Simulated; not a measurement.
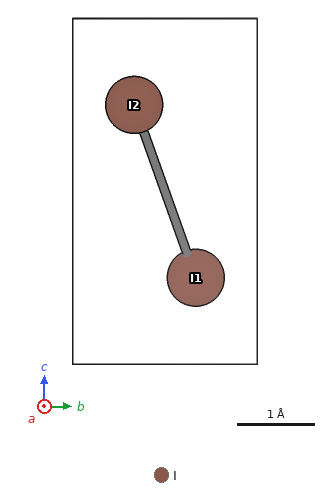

The structure as given in the input (ball-and-stick view of the cell of the calculation, along the a axis; atoms are numbered from 1 in the order of the input). An atom can appear more than once, as a periodic image. Near neighbours in the periodic cell (some may lie outside the picture): I has 12 I at 2.78 to 2.79 Å.

## Geometry relaxation of I

The run: geometry relaxation of I (2 atoms in the cell). Method and program: DFT, LDA, PAW with the program's default frozen-core files, scalar-relativistic, no spin polarisation.

The structure was built on a prototype by a generator; it need not be a known phase. Its volume is 0.49 times that of the source entry. It belongs to a series of runs on one base structure; here: hcp relaxed under pressure, PAW files. Figures and captions count atoms from 1; the log counts them from 0 in places.

## Output
```
Engine: dft, aarch64-unknown-linux-gnu
Pseudopotentials: kind: paw
Pseudopotential: I, paw, valence charge 17, recommended cutoff 420 eV (normal), I.paw
Functional definition: SPW92
  exchange = slater_x
  correlation = pw_c
Crystal: 2 atoms, lattice volume = 30.513 Å³
Basis set: ecut = 420 eV, 603 PW (Γ)
Bands: 21, of which v1, the nominal top of the filled ones, is band 17 counted from 1 (16 counted from 0)
Symmetry: 24 space group operations
Space group: P63/mmc (ITA 194), of the structure as read, at distance tolerance 3.1e-5 Å
k-points: 135 of 1800
Non-local potential: I, projectors of the file, l = 0: 2, l = 1: 2, l = 2: 2, l = 3: 2
PAW form: soft (Blöchl's): semilocal exchange-correlation on the pseudo side does not see the compensation charge
PAW frozen core: I, regenerated for the run's functional, and the local potential with it (the file was generated under x = pbe(κ = 0.804, μ = 0.2195149727645171), c = pbe(β = 0.06672455060314922))
PAW one-centre angular grid: I, 590 points (default); XC on 64 Gauss nodes
Initial density: superposition of atomic densities (neutral atoms: chi_scale 0, normalization atom), corrected by the library's trained network
Initial wavefunctions: pseudopotential atomic-orbital guess
Functional: x = slater, c = lda
SCF iter   1: F=—  HF=-14703.204562 eV  |F-HF|=—  |Δ(HF+E_count)|=         —  Δρ=1.61e-2  dr2=3.45e-2  ethr=1.77e-3  ⟨swp⟩=6.2  Hψ=14083  notcnv=0
preconditioner: auto → none  [metal: Δε(μ)=0.057 eV  Ē_g=14.087 eV  σ=0.050 eV  W_gap=0.28  n_scr=8 (ndim 8)  ℏωp=25.2 eV  f_vac=0.000  D(μ)=1.00/eV (n_scr^D=2)  sad-step TF]
SCF iter   2: F=—  HF=-14703.196335 eV  |F-HF|=—  |Δ(HF+E_count)|=   8.23e-3  Δρ=8.92e-3  dr2=1.23e-2  ethr=1.01e-4  ⟨swp⟩=1.4  Hψ=4038  notcnv=0  defer=4
SCF iter   3: F=—  HF=-14703.190998 eV  |F-HF|=—  |Δ(HF+E_count)|=   5.34e-3  Δρ=4.60e-4  dr2=3.62e-5  ethr=3.62e-5  ⟨swp⟩=2.0  Hψ=4206  notcnv=0  defer=4
SCF iter   4: F=—  HF=-14703.191018 eV  |F-HF|=—  |Δ(HF+E_count)|=   1.97e-5  Δρ=1.17e-4  dr2=2.10e-6  ethr=1.07e-7  ⟨swp⟩=2.0  Hψ=5031  notcnv=0  defer=5
iter 5 did not close the SCF: its close was put off for the readings that it lacked (scf_convergence_deferred on its scf_iter line)
SCF iter   5: F=-14703.191020 eV  HF=-14703.191020 eV  |F-HF|=2.22e-9  |Δ(HF+E_count)|=   2.02e-6  Δρ=1.27e-5  dr2=1.66e-8  ethr=6.18e-9  ⟨swp⟩=2.0  Hψ=5074  notcnv=0  defer=5
SCF iter   6: F=-14703.191020 eV  HF=-14703.191020 eV  |F-HF|=1.42e-10  |Δ(HF+E_count)|=   6.14e-9  Δρ=2.17e-6  dr2=4.62e-10  ethr=4.88e-11  ⟨swp⟩=2.7  Hψ=10481  notcnv=0
SCF 1 converged in 6 iterations: F = -14703.191020 eV  dr2 = 4.62e-10
  greatest PAW one-centre occupation: 1.001 electrons in one spin orbital (limit 2), on the I atom at site 1 (counted from 0), in its partial waves of l = 2
relax step   1: F+E_penalty+E_count = -14703.19101980 eV  Δ(F+E_penalty+E_count) = +0.000e0 eV  max|allowed force component| = 9.252e-18 eV/Å  Δτ_max = 0.0000 Å  P = +153.295 GPa  Ω = 30.513 Å³  (6 SCF iters, dr2 threshold 1.00e-7 eV, accepted)
Crystal: 2 atoms, lattice volume = 31.205 Å³
Basis set: ecut = 420 eV, 597 PW (Γ)
Initial density: handed on by an earlier stage of this run
Initial wavefunctions: those handed on with the density
iter 1 solved again at ethr=6.28e-6 eV; its pass at ethr=3.10e-3 eV (dr2=2.13e-3 eV) is discarded
SCF iter   1: F=—  HF=-14703.885985 eV  |F-HF|=—  |Δ(HF+E_count)|=         —  Δρ=3.77e-3  dr2=1.97e-3  ethr=6.28e-6  ⟨swp⟩=1.9  Hψ=18622  notcnv=0
preconditioner: auto → Kerker (q_TF=auto, 2.768 Å⁻¹)  [metal: Δε(μ)=0.025 eV  Ē_g=13.950 eV  σ=0.050 eV  W_gap=0.12  n_scr=10 (ndim 8)  ℏωp=24.9 eV  f_vac=0.000  D(μ)=1.05/eV (n_scr^D=2)]
SCF iter   2: F=—  HF=-14703.885619 eV  |F-HF|=—  |Δ(HF+E_count)|=   3.66e-4  Δρ=2.29e-3  dr2=7.25e-4  ethr=5.80e-6  ⟨swp⟩=1.0  Hψ=2835  notcnv=0
SCF iter   3: F=—  HF=-14703.885474 eV  |F-HF|=—  |Δ(HF+E_count)|=   1.46e-4  Δρ=1.79e-4  dr2=5.51e-6  ethr=2.13e-6  ⟨swp⟩=1.9  Hψ=3307  notcnv=0
SCF iter   4: F=—  HF=-14703.885476 eV  |F-HF|=—  |Δ(HF+E_count)|=   2.55e-6  Δρ=5.12e-5  dr2=5.56e-7  ethr=1.62e-8  ⟨swp⟩=2.2  Hψ=4276  notcnv=0
SCF iter   5: F=-14703.885476 eV  HF=-14703.885476 eV  |F-HF|=4.37e-9  |Δ(HF+E_count)|=   7.41e-8  Δρ=8.41e-6  dr2=2.05e-8  ethr=5.88e-10  ⟨swp⟩=4.7  Hψ=10585  notcnv=0
the search or the solves at the SCF's close seem to have found levels that the self-consistency loop had missed (the run counts 1). By its estimate they hold under 1e-12 electrons; where the run keeps them, the occupations were computed again with them
SCF 2 converged in 5 iterations: F = -14703.885476 eV  dr2 = 2.05e-8
relax step   2: F+E_penalty+E_count = -14703.88547614 eV  Δ(F+E_penalty+E_count) = -6.945e-1 eV  max|allowed force component| = 2.544e-17 eV/Å  Δτ_max = 0.0000 Å  P = +140.226 GPa  Ω = 31.205 Å³  energy of the carried Pulay correction = -4.396e-4 eV  (5 SCF iters, dr2 threshold 2.00e-7 eV, accepted)
Crystal: 2 atoms, lattice volume = 30.649 Å³
iter 1 solved again at ethr=2.57e-7 eV; its pass at ethr=3.10e-3 eV (dr2=8.75e-5 eV) is discarded
SCF iter   1: F=—  HF=-14703.383877 eV  |F-HF|=—  |Δ(HF+E_count)|=         —  Δρ=6.77e-4  dr2=7.99e-5  ethr=2.57e-7  ⟨swp⟩=2.0  Hψ=18085  notcnv=0
preconditioner: auto → Kerker (q_TF=auto, 2.776 Å⁻¹)  [metal: Δε(μ)=0.032 eV  Ē_g=14.063 eV  σ=0.050 eV  W_gap=0.16  n_scr=10 (ndim 8)  ℏωp=25.1 eV  f_vac=0.000  D(μ)=1.01/eV (n_scr^D=2)]
SCF iter   2: F=—  HF=-14703.383850 eV  |F-HF|=—  |Δ(HF+E_count)|=   2.73e-5  Δρ=4.26e-4  dr2=3.27e-5  ethr=2.35e-7  ⟨swp⟩=2.0  Hψ=3105  notcnv=0
SCF iter   3: F=—  HF=-14703.383844 eV  |F-HF|=—  |Δ(HF+E_count)|=   5.91e-6  Δρ=7.78e-5  dr2=1.41e-6  ethr=9.61e-8  ⟨swp⟩=2.0  Hψ=3572  notcnv=0
SCF iter   4: F=-14703.383844 eV  HF=-14703.383844 eV  |F-HF|=3.44e-8  |Δ(HF+E_count)|=   1.58e-7  Δρ=1.81e-5  dr2=9.54e-8  ethr=5.88e-10  ⟨swp⟩=5.5  Hψ=12288  notcnv=0
SCF 3 converged in 4 iterations: F = -14703.383844 eV  dr2 = 9.54e-8
relax step   3: F+E_penalty+E_count = -14703.38384384 eV  Δ(F+E_penalty+E_count) = +5.016e-1 eV  max|allowed force component| = 2.313e-17 eV/Å  Δτ_max = 0.0000 Å  P = +149.880 GPa  Ω = 30.649 Å³  energy of the carried Pulay correction = -9.460e-5 eV  (4 SCF iters, dr2 threshold 2.00e-7 eV, accepted)
Crystal: 2 atoms, lattice volume = 30.639 Å³
iter 1 solved again at ethr=1.66e-9 eV; its pass at ethr=3.10e-3 eV (dr2=5.66e-7 eV) is discarded
SCF iter   1: F=—  HF=-14703.375152 eV  |F-HF|=—  |Δ(HF+E_count)|=         —  Δρ=6.61e-5  dr2=6.09e-7  ethr=1.66e-9  ⟨swp⟩=3.0  Hψ=16437  notcnv=0
preconditioner: auto → Kerker (q_TF=auto, 2.776 Å⁻¹)  [metal: Δε(μ)=0.016 eV  Ē_g=14.063 eV  σ=0.050 eV  W_gap=0.08  n_scr=10 (ndim 8)  ℏωp=25.1 eV  f_vac=0.000  D(μ)=1.00/eV (n_scr^D=2)]
SCF iter   2: F=—  HF=-14703.375152 eV  |F-HF|=—  |Δ(HF+E_count)|=   8.71e-8  Δρ=4.01e-5  dr2=2.32e-7  ethr=1.66e-9  ⟨swp⟩=1.0  Hψ=2835  notcnv=0
SCF iter   3: F=-14703.375152 eV  HF=-14703.375152 eV  |F-HF|=7.93e-10  |Δ(HF+E_count)|=   5.40e-8  Δρ=2.61e-6  dr2=2.11e-9  ethr=4.90e-10  ⟨swp⟩=5.1  Hψ=11448  notcnv=0
SCF 4 converged in 3 iterations: F = -14703.375152 eV  dr2 = 2.11e-9
relax step   4: F+E_penalty+E_count = -14703.37515219 eV  Δ(F+E_penalty+E_count) = +8.692e-3 eV  max|allowed force component| = 2.313e-17 eV/Å  Δτ_max = 0.0000 Å  P = +150.049 GPa  Ω = 30.639 Å³  energy of the carried Pulay correction = -8.895e-5 eV  (3 SCF iters, dr2 threshold 1.67e-7 eV, accepted)
Crystal: 2 atoms, lattice volume = 30.642 Å³
iter 1 solved again at ethr=1.17e-10 eV; its pass at ethr=3.10e-3 eV (dr2=3.97e-8 eV) is discarded
SCF iter   1: F=—  HF=-14703.377610 eV  |F-HF|=—  |Δ(HF+E_count)|=         —  Δρ=1.93e-5  dr2=4.48e-8  ethr=1.17e-10  ⟨swp⟩=3.0  Hψ=16491  notcnv=0
preconditioner: auto → Kerker (q_TF=auto, 2.776 Å⁻¹)  [metal: Δε(μ)=0.020 eV  Ē_g=14.062 eV  σ=0.050 eV  W_gap=0.10  n_scr=10 (ndim 8)  ℏωp=25.1 eV  f_vac=0.000  D(μ)=1.01/eV (n_scr^D=2)]
SCF iter   2: F=-14703.377610 eV  HF=-14703.377610 eV  |F-HF|=1.88e-9  |Δ(HF+E_count)|=   1.83e-9  Δρ=1.17e-5  dr2=1.65e-8  ethr=8.94e-11  ⟨swp⟩=3.1  Hψ=9294  notcnv=0
SCF 5 converged in 2 iterations: F = -14703.377610 eV  dr2 = 1.65e-8
relax step   5: F+E_penalty+E_count = -14703.37761048 eV  Δ(F+E_penalty+E_count) = -2.458e-3 eV  max|allowed force component| = 3.701e-17 eV/Å  Δτ_max = 0.0000 Å  P = +150.001 GPa  Ω = 30.642 Å³  energy of the carried Pulay correction = -9.053e-5 eV  (2 SCF iters, dr2 threshold 3.04e-8 eV, accepted)
Initial wavefunctions: pseudopotential atomic-orbital guess (no wavefunctions were taken with the density)
iter 1 solved again at ethr=2.59e-8 eV; its pass at ethr=3.10e-3 eV (dr2=8.82e-6 eV) is discarded
SCF iter   1: F=—  HF=-14703.377523 eV  |F-HF|=—  |Δ(HF+E_count)|=         —  Δρ=1.12e-3  dr2=8.32e-6  ethr=2.59e-8  ⟨swp⟩=3.1  Hψ=21236  notcnv=0
SCF iter   2: F=—  HF=-14703.377622 eV  |F-HF|=—  |Δ(HF+E_count)|=   9.95e-5  Δρ=5.72e-4  dr2=2.16e-6  ethr=2.45e-8  ⟨swp⟩=1.0  Hψ=2835  notcnv=0
SCF iter   3: F=—  HF=-14703.377655 eV  |F-HF|=—  |Δ(HF+E_count)|=   3.29e-5  Δρ=2.09e-6  dr2=3.29e-10  ethr=6.37e-9  ⟨swp⟩=1.0  Hψ=2835  notcnv=0
SCF iter   4: F=—  HF=-14703.377655 eV  |F-HF|=—  |Δ(HF+E_count)|=  2.91e-11  Δρ=6.37e-7  dr2=4.71e-11  ethr=1.00e-12  ⟨swp⟩=5.5  Hψ=10685  notcnv=0
SCF iter   5: F=-14703.377655 eV  HF=-14703.377655 eV  |F-HF|=5.46e-12  |Δ(HF+E_count)|=    0.00e0  Δρ=7.36e-8  dr2=1.20e-12  ethr=1.00e-12  ⟨swp⟩=4.0  Hψ=8825  notcnv=0
SCF 6 converged in 5 iterations: F = -14703.377655 eV  dr2 = 1.20e-12
relax step   6: F+E_penalty+E_count = -14703.37765529 eV  Δ(F+E_penalty+E_count) = -4.481e-5 eV  max|allowed force component| = 3.238e-17 eV/Å  Δτ_max = 0.0000 Å  P = +149.993 GPa  Ω = 30.642 Å³  stress off target by 8.36e-3 GPa  SCF on the basis re-selected at this cell (its energy is not comparable with the rows above)  (5 SCF iters)
```

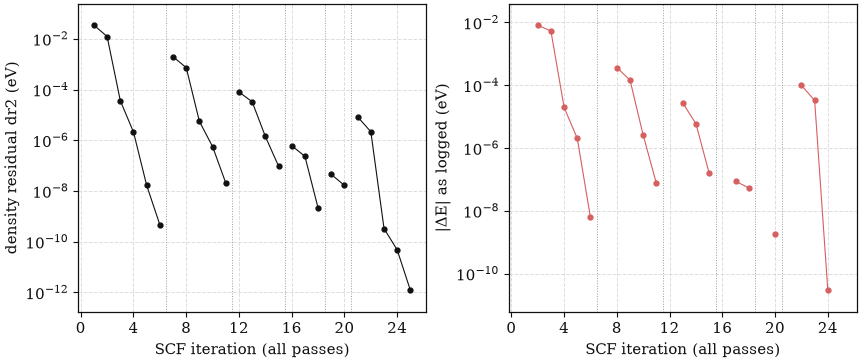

Convergence of the self-consistent field: density residual dr2 and size of the energy change against the SCF iteration. The dotted lines part the SCF passes of the relaxation: geometry steps, rejected trials and re-solves on a re-selected basis. The 6 passes take 2 to 6 iterations each, 25 in all.

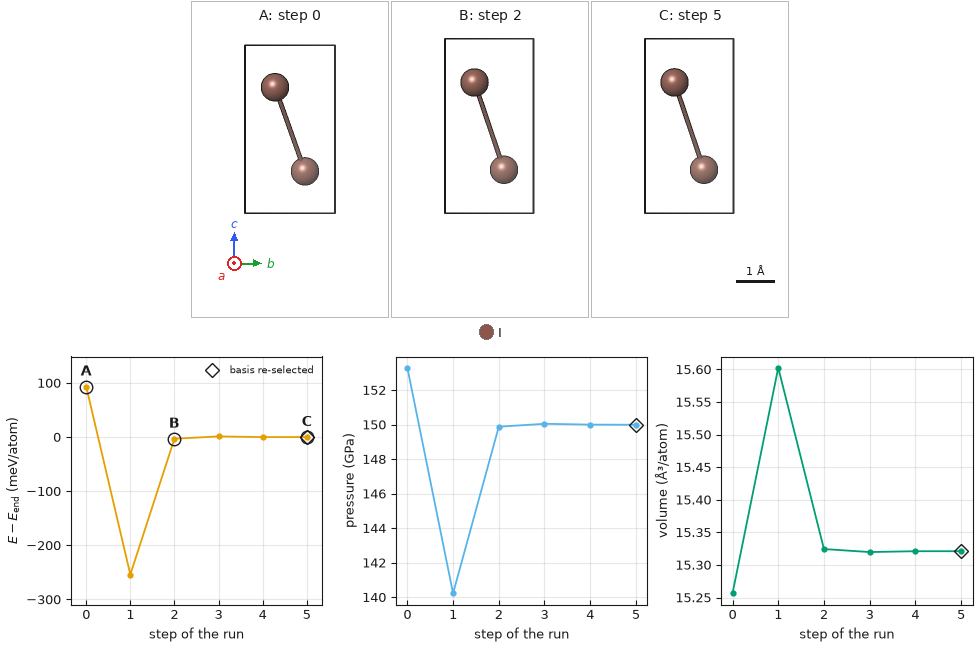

Frames of the relaxation (ball-and-stick view of the cell of the calculation, along the a axis) above the curves, on which the letters mark them (the first geometry is step 0 here and step 1 in the log).

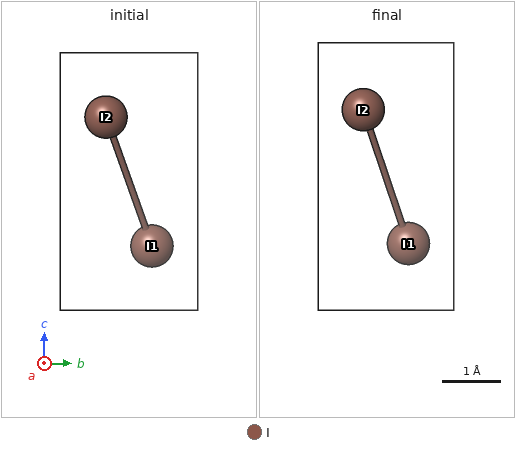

Before (left) and after (right) the relaxation, at one scale (ball-and-stick view of the cell of the calculation, along the a axis). Over 4 geometry steps the energy falls by 93.3 meV per atom. All forces vanish by symmetry, so only the cell relaxes. The pressure goes from 153.29 to 149.99 GPa. No atom moves by more than 0.005 Å relative to the cell. The drawn cell changes as follows: a = b 2.791 → 2.745 Å (−1.7 %), c 4.522 → 4.695 Å (+3.8 %); the volume changes by +0.4 %. Among the contacts that change: I1–I2 2.777 → 2.832 Å, I1–I1 2.791 → 2.745 Å. The space group stays P6_3/mmc (No. 194). A last SCF at the same geometry on a re-selected plane-wave basis shifts the energy by next to nothing (0.0 meV per atom). (Atoms are counted from 1 in the order of the input.)

```
basis re-selected at this cell: Δ(F+E_penalty+E_count) = -4.481e-5 eV, ΔP = -0.008 GPa vs the last step (what re-selecting the basis moved, of the pressure what is left beyond the Pulay correction that the steps carried, after the strain that the cell walked since its last selection, with what the two solves' SCF thresholds leave and, on support functions, any second-order correction that the steps lacked; it is no measure of the basis error at this ecutwfc). This SCF's stress stands 8.36e-3 GPa from its target on what of the cell is left free (relax.cell.stress_tol is 7.50e-2 GPa) and its largest allowed force component is 3.24e-17 eV/Å (relax.f_tol is 5.00e-3 eV/Å): within both
SCF converged after 5 iterations
Free energy (F): -14703.377655 eV
Harris-Foulkes:  -14703.377655 eV  (|F-HF|=5.46e-12)
Internal energy: -14703.369325 eV  (E = F + TS)
E sigma→0 (E₀):  -14703.373490 eV
Entropy (-TS):   -0.008330 eV (-4.165 meV/atom)
Fermi energy:    25.783341 eV
--- Per-component energies (eV) ---
  E_band       = -186.224381
  E_kinetic    = 420.372410
  E_local      = -1730.035030  (includes V_loc(G=0)·N_el)
  E_nonlocal   = -171.721213
  E_hartree    = 1203.648597
  E_xc         = -273.172225
  E_vxc        = -281.236360  (∫ρ·V_xc dr)
  E_paw        = -9316.224082  (= ΣΔE_a)
  E_vpaw       = -830.901534  (= ΣTr[D̂ρ^β])
  E_aug_tail   = 0.000167  (compensation charges beyond the density's cutoff)
  E_ewald      = -4837.800380
  E_core_change = 1.562430  (= ΣΔE_core)
  E_smearing   = -0.008330  (= −TS)
  E_closure    = 0.000000  (closes the sum)
  Σ components = -14703.377655   (vs F -14703.377655, Δ=0.00e0)
--- Forces (eV/Å), atoms counted from 1 ---
  atom   1  I     -0.00000000     0.00000000     0.00000000
  atom   2  I      0.00000000    -0.00000000    -0.00000000
  max |Σ_I F_I| component: 9.25e-18 eV/Å
--- Stress (GPa, compression-positive) ---
      149.993510      -0.000000       0.000000
        0.000000     149.993510       0.000000
        0.000000       0.000000     149.991641
  P = ⅓ Tr σ = 149.9929 GPa (1499.929 kbar)
--- Band table (eV; the first three rows and the last of 135) ---
  k-point 0: bands = ["-21.3466", "-21.3466", "-21.3390", "-21.3390", "-21.3169", "-21.2878", "-21.2351", "-21.2351", "-21.1510", "-21.1510", "3.1800", "8.7919", "12.6770", "28.2775", "28.2775", "29.2943", "30.7323", "30.7323", "33.3046", "33.7176", "35.6169"]
  k-point 1: bands = ["-21.3473", "-21.3473", "-21.3399", "-21.3399", "-21.3157", "-21.2887", "-21.2309", "-21.2309", "-21.1536", "-21.1536", "3.2905", "8.1700", "13.5194", "27.9130", "28.3642", "28.3642", "30.6494", "30.6494", "33.6214", "33.7212", "35.9102"]
  k-point 2: bands = ["-21.3487", "-21.3487", "-21.3424", "-21.3424", "-21.3124", "-21.2917", "-21.2197", "-21.2197", "-21.1611", "-21.1611", "3.6213", "7.0214", "15.3266", "25.3501", "28.6163", "28.6163", "30.3953", "30.3953", "33.7328", "33.7926", "35.8369"]
  k-point 134: bands = ["-21.2958", "-21.2958", "-21.2526", "-21.2526", "-21.2512", "-21.2512", "-21.2477", "-21.2477", "-21.1415", "-21.1415", "12.1916", "12.1916", "15.2623", "15.2623", "16.5486", "16.5486", "25.9153", "25.9153", "31.6676", "31.6676", "31.8201"]
--- Relaxed structure (5 steps of the walk, 5 accepted, 1 SCFs on fresh bases) ---
  F+E_penalty+E_count = -14703.37765529 eV   max|allowed force component| = 3.238e-17 eV/Å   (the final SCF, on the basis selected at the relaxed cell)
  cell:  # Å, volume = 30.6421 Å³
    - [2.7452497458873397, -8.960330761912702e-37, 0.0]
    - [-1.3726248729436699, 2.3774560196712105, 0.0]
    - [0.0, 0.0, 4.694872195424495]
  atoms:
    - { symbol: I, position: [0.33333333333333337, 0.6666666666666667, 0.25] }
    - { symbol: I, position: [0.6666666666666666, 0.33333333333333337, 0.75] }
```

## Trajectory as extended XYZ (Å, eV, eV/Å), 6 frames, from step=1 to step=6
```
2
Lattice="2.7913 0.0000 0.0000 -1.3957 2.4174 0.0000 0.0000 0.0000 4.5220" Properties=species:S:1:pos:R:3:forces:R:3 step=1 energy=-14703.19102 pressure_GPa=153.29
I     0.0000    1.6116    1.1305    0.0000   0.0000   0.0000
I     1.3957    0.8058    3.3915    0.0000   0.0000   0.0000
2
Lattice="2.7562 0.0000 0.0000 -1.3781 2.3870 0.0000 0.0000 0.0000 4.7430" Properties=species:S:1:pos:R:3:forces:R:3 step=2 energy=-14703.88548 pressure_GPa=140.23
I     0.0000    1.5913    1.1858    0.0000   0.0000   0.0000
I     1.3781    0.7957    3.5573    0.0000   0.0000   0.0000
2
Lattice="2.7461 0.0000 0.0000 -1.3731 2.3782 0.0000 0.0000 0.0000 4.6929" Properties=species:S:1:pos:R:3:forces:R:3 step=3 energy=-14703.38384 pressure_GPa=149.88
I     0.0000    1.5855    1.1732    0.0000   0.0000   0.0000
I     1.3731    0.7927    3.5197    0.0000   0.0000   0.0000
2
Lattice="2.7448 0.0000 0.0000 -1.3724 2.3771 0.0000 0.0000 0.0000 4.6958" Properties=species:S:1:pos:R:3:forces:R:3 step=4 energy=-14703.37515 pressure_GPa=150.05
I     0.0000    1.5847    1.1740    0.0000   0.0000   0.0000
I     1.3724    0.7924    3.5219    0.0000   0.0000   0.0000
2
Lattice="2.7452 0.0000 0.0000 -1.3726 2.3775 0.0000 0.0000 0.0000 4.6949" Properties=species:S:1:pos:R:3:forces:R:3 step=5 energy=-14703.37761 pressure_GPa=150.00
I     0.0000    1.5850    1.1737    0.0000   0.0000   0.0000
I     1.3726    0.7925    3.5212    0.0000   0.0000   0.0000
2
Lattice="2.7452 0.0000 0.0000 -1.3726 2.3775 0.0000 0.0000 0.0000 4.6949" Properties=species:S:1:pos:R:3:forces:R:3 step=6 energy=-14703.37766 pressure_GPa=149.99
I     0.0000    1.5850    1.1737    0.0000   0.0000   0.0000
I     1.3726    0.7925    3.5212    0.0000   0.0000   0.0000
```

This output came from the following input.

## Input file
```yaml
crystal:
  lattice:
    - [2.7913393184, 0.0, 0.0]
    - [-1.3956696592, 2.4173707604, 0.0]
    - [0.0, 0.0, 4.5219696959]
  atoms:
    - { symbol: I, position: [0.3333333333, 0.6666666667, 0.25] }
    - { symbol: I, position: [0.6666666667, 0.3333333333, 0.75] }
kpoints:
  mp_grid: { grid: [15, 15, 8] }
scf:
  occupations: { method: fermi_dirac, width: 0.05 }
hamiltonian:
  xc: lda
  pseudopotentials: { kind: paw }
output:
  forces: true
  stress: true
  eigenvalues: true
relax:
  f_tol: 0.005
  max_steps: 40
  cell: { p_target: 150.0, stress_tol: 0.075 }
```

Command:
```bash
dft run input.yaml --threads 1 --pin off --max-ram 3584MiB --backend cpu --events-out ev --progress --plain --runs-dir out
```

## Summary

```csv
quantity,value
outcome,converged
space group (tolerance 0.01 Å),P6₃/mmc (194)
electrons treated,34
free energy,−14703.3777 eV
Fermi energy,25.783 eV
pressure,149.99 GPa
final volume,30.64 Å³
largest force (length of the vector) at the end,under 0.001 eV/Å
final cell,"a = 2.745 Å, b = 2.745 Å, c = 4.695 Å, α = 90.00°, β = 90.00°, γ = 120.00°"
hardware,"1 thread of Arm Neoverse V2, 112 GiB of memory available, shared host"
wall time,24 s
peak memory,0.35 GiB
```

## Notes

The cell was relaxed to the target pressure of the input; what is minimised is then the enthalpy E + pV.
